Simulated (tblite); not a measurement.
## BH3O3: frequency calculation

BH3O3 (B(OH)3), SMILES OB(O)O, computed with GFN2-xTB, R-SCC (tblite 0.8.0).

The geometry was optimised with GFN2-xTB.

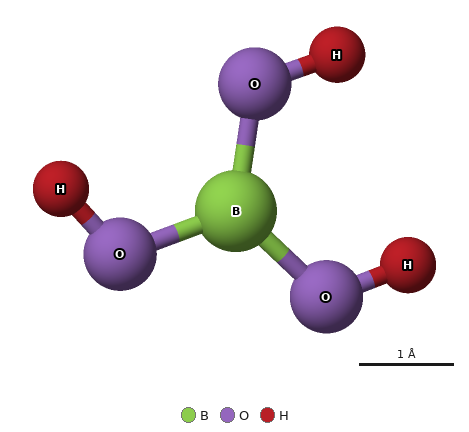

Figure 1. The structure (ball-and-stick view, seen at a tilt). Bond lengths as drawn: B–O 1.35 to 1.37 Å and H–O 0.96 Å.

### The input (job.py)
```python
"""GFN2-xTB harmonic vibrations"""
import json
import numpy as np
from tblite.interface import Calculator
from tblite.interface import symbols_to_numbers
from ase.data import atomic_masses

symbols = list(map(str, np.loadtxt("geom.xyz", skiprows=2, usecols=0, dtype=str, ndmin=1)))
numbers = np.array(symbols_to_numbers(symbols))
positions = np.loadtxt("geom.xyz", skiprows=2, usecols=(1, 2, 3), ndmin=2) / 0.5291772

xtb = Calculator("GFN2-xTB", numbers, positions, charge=0, uhf=0)
xtb.set("verbosity", 0)
xtb.set("accuracy", 0.1)
result = xtb.singlepoint()
h = 0.05  # bohr
n = positions.size
H, D = np.zeros((n, n)), np.zeros((n, 3))
for a in range(n):
    g, d = [], []
    for sign in (1, -1):
        x = positions.ravel().copy()
        x[a] += sign * h
        xtb.update(x.reshape(-1, 3))
        y = xtb.singlepoint()
        g.append(y.get('gradient').ravel())
        d.append(y.get('dipole'))
    H[a], D[a] = (g[0] - g[1]) / (2 * h), (d[0] - d[1]) / (2 * h)
mass = np.repeat(atomic_masses[numbers], 3)
H = (H + H.T) / 2 / np.sqrt(np.outer(mass, mass))
# project out translations and rotations
com = positions - atomic_masses[numbers] @ positions / atomic_masses[numbers].sum()
T = [np.tile(v, len(numbers)) for v in np.eye(3)] + [np.cross(com, v).ravel() for v in np.eye(3)]
U, sv, _ = np.linalg.svd((np.array(T) * np.sqrt(mass)).T)
Q = U[:, (sv > 1e-3 * sv.max()).sum():]
w, V = np.linalg.eigh(Q.T @ H @ Q)
freq = np.sign(w) * np.sqrt(np.abs(w)) * 5140.487
inten = (((Q @ V).T / np.sqrt(mass)) @ D) ** 2
inten = inten.sum(axis=1) * 974.88
print(f"E = {result.get('energy'):.8f} Eh, max gradient {np.abs(result.get('gradient')).max():.2e} Eh/bohr")
print("mode   frequency/cm^-1   IR/(km/mol)")
for i, (v, s) in enumerate(zip(freq, inten), 1):
    print(f"{i:4d} {v:14.2f} {s:14.3f}")
zpe = freq[freq > 0].sum() / 2 / 219474.63
print(f"imaginary modes: {(freq < -10).sum()}, zero-point energy {zpe:.6f} Eh = {zpe * 2625.4996:.4f} kJ/mol")
out = {k: np.asarray(result.get(k)).tolist() for k in ("energy", "gradient", "charges", "dipole", "orbital-energies", "orbital-occupations")}
out.update(symbols=symbols, positions=(positions * 0.529177210903).tolist(), frequencies=freq.tolist(), intensities=inten.tolist(), zpe=zpe)
json.dump(out, open("results.json", "w"))
```

### File geom.xyz
```
7
B(OH)3
B      0.179368    -0.132154    -0.077405
O      1.490649    -0.199540    -0.390048
H      1.952569     0.627790    -0.258750
O     -0.320575     1.063457     0.374043
H     -1.250673     1.097532     0.590401
O     -0.562278    -1.258338    -0.231803
H     -1.489049    -1.198748    -0.006448
```

Machine: 1 thread of Intel Xeon @ 2.70GHz, 189 GiB of memory available, shared host.

Launched with:
```bash
python job.py
```

### What the program printed
```
E = -15.08263093 Eh, max gradient 2.91e-05 Eh/bohr
mode   frequency/cm^-1   IR/(km/mol)
   1         392.64         17.904
   2         397.68          3.197
   3         411.66         18.801
   4         472.25         84.905
   5         520.77        119.456
   6         593.66        416.220
   7         842.82          4.366
   8         905.97        284.766
   9         952.78        172.972
  10         971.35          4.067
  11        1264.79        689.896
  12        1355.18        425.619
  13        3650.69         26.177
  14        3662.69          2.543
  15        3668.16         16.194
imaginary modes: 0, zero-point energy 0.045707 Eh = 120.0040 kJ/mol
```

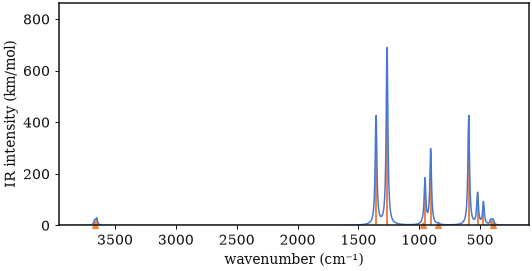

Figure 2. Harmonic infrared spectrum, unscaled: sticks (degenerate modes added up, dark ones marked on the axis) with a Lorentzian envelope of 16 cm⁻¹ full width, scaled to the tallest stick. 15 modes from 393 to 3668 cm⁻¹, none imaginary. The strongest line is at 1265 cm⁻¹ (690 km/mol). All modes, in cm⁻¹ (km/mol): 393 (17.9), 398 (3.2), 412 (18.8), 472 (85), 521 (119), 594 (416), 843 (4.4), 906 (285), 953 (173), 971 (4.1), 1265 (690), 1355 (426), 3651 (26), 3663 (2.5), 3668 (16.2).

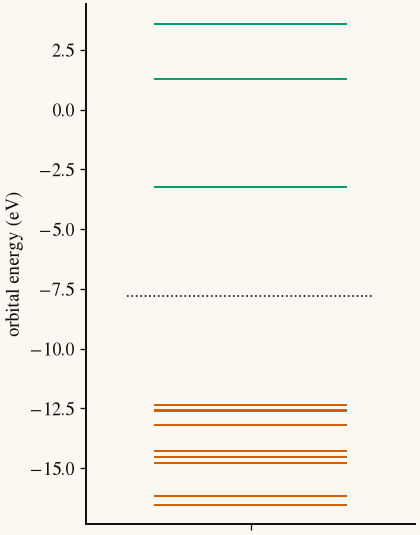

Figure 3. Orbital energies near the frontier; the dotted line parts filled from empty levels, and levels within 0.02 eV of each other stand side by side. Highest filled −12.35 eV, lowest empty −3.25 eV, 9.10 eV apart.

### Summary

```csv
quantity,value
outcome,converged
total energy,−15.082631 hartree
basis functions,19
largest force,0.002 eV/Å
HOMO,−12.35 eV
LUMO,−3.25 eV
zero-point energy,0.045707 hartree
dipole moment,3.25 D
"wavenumbers, lowest and highest",393 and 3668 cm⁻¹
peak memory,0.11 GiB
```

Settings chosen away from the usual ones: displacement. These settings are looser than, or depart from, a standard set-up, so the numbers are not reference values for this system.

Time and hardware: the tblite run behind this (7 atoms in its input) took 0.43 s of wall time on one thread of Intel Xeon at 2.7 GHz. The machine was shared with other jobs, which can slow a run.
